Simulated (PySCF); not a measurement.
# C₅H₇FN₂S: runs on many settings, part 2 of 2

PySCF 2.14.0. Atoms count from 0. Earlier steps stand in the parts before.

### Step 6. Shielding tensors: PBE0/MINI in chloroform

What the job is given:

```
{"job": {"kind": "nmr", "xc": "PBE0", "basis": "MINI", "solvent": "chloroform", "pop": true}, "charge": 0, "multiplicity": 1}
C      3.012226     0.213136     0.225290
N      1.593328     0.007742     0.253370
C      0.729952     0.098719    -0.776478
C     -0.520842    -0.187358    -0.264778
S     -2.024521    -0.238558    -1.177812
C     -3.209525     0.113384     0.149592
F     -3.446144    -0.968468     0.942460
C     -0.300452    -0.442673     1.098873
N      0.978782    -0.310158     1.384590
H      3.248546     1.234056    -0.081056
H      3.487473    -0.484251    -0.467058
H      3.389506     0.040006     1.230762
H      1.035829     0.342033    -1.772641
H     -2.824395     0.915142     0.784448
H     -4.151956     0.389748    -0.329018
H     -1.005405    -0.713556     1.857977
```

Method: GIAO PBE0/MINI NMR shielding, non-relativistic, IEF-PCM chloroform.

The program printed:

```text
coarse grid: 14608 points
cycle   1  E = -796.4907561052  dE =  1.812e+00  |g| = 4.236e-01  |ddm| = 6.544e+00
cycle   2  E = -796.4832398043  dE =  7.516e-03  |g| = 4.935e-01  |ddm| = 1.464e+00
cycle   3  E = -796.5562275053  dE = -7.299e-02  |g| = 4.907e-02  |ddm| = 7.649e-01
cycle   4  E = -796.5568054131  dE = -5.779e-04  |g| = 2.649e-02  |ddm| = 1.185e-01
cycle   5  E = -796.5570205105  dE = -2.151e-04  |g| = 3.128e-03  |ddm| = 4.383e-02
cycle   6  E = -796.5570234550  dE = -2.944e-06  |g| = 1.242e-03  |ddm| = 7.100e-03
final grid: 138984 points
cycle   7  E = -796.5819740234  dE = -1.644e-05  |g| = 4.398e-03  |ddm| = 2.252e-02
cycle   8  E = -796.5819729804  dE =  1.043e-06  |g| = 4.954e-03  |ddm| = 1.594e-02
cycle   9  E = -796.5819808524  dE = -7.872e-06  |g| = 9.089e-04  |ddm| = 8.780e-03
cycle  10  E = -796.5819811144  dE = -2.620e-07  |g| = 1.266e-04  |ddm| = 1.596e-03
cycle  11  E = -796.5819811195  dE = -5.086e-09  |g| = 2.649e-05  |ddm| = 2.483e-04
cycle  12  E = -796.5819811198  dE = -2.447e-10  |g| = 6.383e-06  |ddm| = 5.668e-05
converged SCF energy = -796.5819811198

GIAO shielding tensors (ppm)
atom      isotropic    diamagn.    paramagn.     s11        s22        s33       span
  0 C      178.150     238.671     -60.521    161.021    161.520    211.907     50.886
  1 N      129.257     305.314    -176.058     21.667    179.147    186.956    165.289
  2 C      113.014     247.133    -134.119     64.118     99.402    175.521    111.402
  3 C      123.584     240.986    -117.402     81.841    101.497    187.416    105.575
  4 S      661.001    1048.874    -387.872    536.530    669.425    777.049    240.519
  5 C      144.829     240.510     -95.682    106.205    147.066    181.214     75.009
  6 F      446.515     458.483     -11.969    300.416    462.916    576.212    275.796
  7 C      114.777     247.394    -132.617     49.751    117.864    176.717    126.966
  8 N      -44.927     309.104    -354.031   -360.605     11.225    214.600    575.205
  9 H       26.617      25.146       1.471     21.098     24.275     34.478     13.380
 10 H       26.628      25.728       0.899     21.017     24.290     34.576     13.559
 11 H       26.407      26.554      -0.147     19.814     25.670     33.737     13.923
 12 H       23.521      27.304      -3.783     18.873     25.178     26.512      7.639
 13 H       25.466      22.958       2.508     21.116     24.615     30.667      9.550
 14 H       25.374      27.424      -2.050     18.888     24.236     32.999     14.111
 15 H       23.074      26.630      -3.556     18.464     23.822     26.934      8.469
```

It took 8.5 s on 1 thread of Arm Neoverse V1, shared host; peak memory 0.47 GiB.

In short: σ C2 113.0, C7 114.8, C3 123.6, C5 144.8, H15 23.07, H12 23.52 ppm.

### Step 7. Run by run: NMR shifts

Isotropic shieldings (ppm) of some atoms, chosen among heavy atoms and hydrogens apart, means over like atoms, with basis size and wall time:

```csv
run,C7,C3,H15,H9,N1,S4,F6,functions,time
PBE0/pcSseg-1,48.0,63.2,24.20,27.68,41.9,457,383.7,195,42 s
PBE0/MINI in chloroform,114.8,123.6,23.07,26.55,129.3,661,446.5,56,8.5 s
```

### Step 8. Comparing the runs: electronic excitations

Excitations and ground-state properties, with basis size and wall time:

```csv
run,lowest singlet (eV),brightest (eV),f,gap (eV),α (Å³),μ (D),functions,time
PBE0/def2-SVPD,5.34,5.55,0.103,6.43,14.09,3.11,246,83 s
PBE0/ANO-RCC-VDZP,5.27,5.27,0.028,6.50,12.62,3.25,165,35 s
```

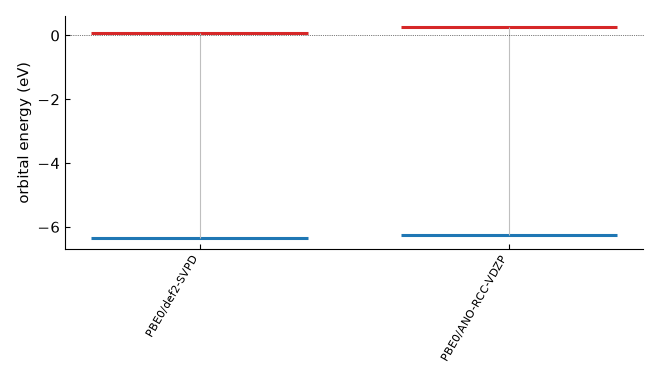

HOMO (blue) and LUMO (red) run by run.

### Step 9. Results

This closing draws on all 2 parts.

```
                                                              quantity                                            value
                                13C shifts against TMS (PBE0/pcSseg-1)              139.0, 129.2, 123.7, 95.6, 39.8 ppm
1H shifts against TMS (PBE0/pcSseg-1, means over atoms taken as alike)                       7.52, 7.25, 5.91, 4.03 ppm
                                15N shifts against NH3 (PBE0/pcSseg-1)                                 355.9, 225.8 ppm
                                33S shifts against CS2 (PBE0/pcSseg-1)                                           47 ppm
                              19F shifts against CFCl3 (PBE0/pcSseg-1)                                       -212.7 ppm
                                       lowest singlet (PBE0/def2-SVPD)                      5.34 eV (232 nm), f = 0.022
                              brightest single state of those computed                      state 2, 5.55 eV, f = 0.103
                                                        lowest triplet                                          4.37 eV
                           largest coupling of the table (X3LYP/6-31G)                         1J(C,F) C5–F6, -276.4 Hz
                                          range of the shielding of S4                                   457 to 661 ppm
                                           range of the lowest singlet                                  5.27 to 5.34 eV
                                         property runs in this session  5, of which 0 failed and 1 gave unsound results
```

What this shows: Single values in the summary come from the first sound run of each kind (PBE0/pcSseg-1; PBE0/def2-SVPD; X3LYP/6-31G), which need not be the best level. At PBE0/pcSseg-1: The largest span, 458 ppm, is at N8, where the paramagnetic term is -413 ppm. NICS(1)zz of -29 ppm above the planar ring from N1 marks a diatropic (aromatic) ring current. The lowest singlet, at 5.34 eV, is HOMO→LUMO+1 0.90 and is weak; of the 6 states computed, the strongest absorption comes from state 2 at 5.55 eV. The lowest triplet lies 0.97 eV below the lowest singlet (triplets in Tamm-Dancoff, singlets in full TDDFT). In the run at X3LYP/6-31G, the largest coupling of the table is C5–F6, -276.4 Hz, of which the Fermi-contact term gives -299.6 Hz. Couplings across rotatable bonds belong to this one conformer; where others are populated, the observed values are averages. Across the 2 runs the shielding of S4 moves most, between 457 (PBE0/pcSseg-1) and 661 ppm (PBE0/MINI in chloroform). A minimal basis is unusable for shieldings, so that end is no result. The lowest singlet runs from 5.27 eV (PBE0/ANO-RCC-VDZP) to 5.34 eV (PBE0/def2-SVPD), while the orbital gap spans 6.43 to 6.50 eV. Some runs use the Tamm-Dancoff approximation and others full TDDFT, which shifts states apart from functional and basis. The lowest state need not be the same one in every run. The runs solved for a few states only, so the brightest column depends on that window. Couplings from bases without tight functions are rough.
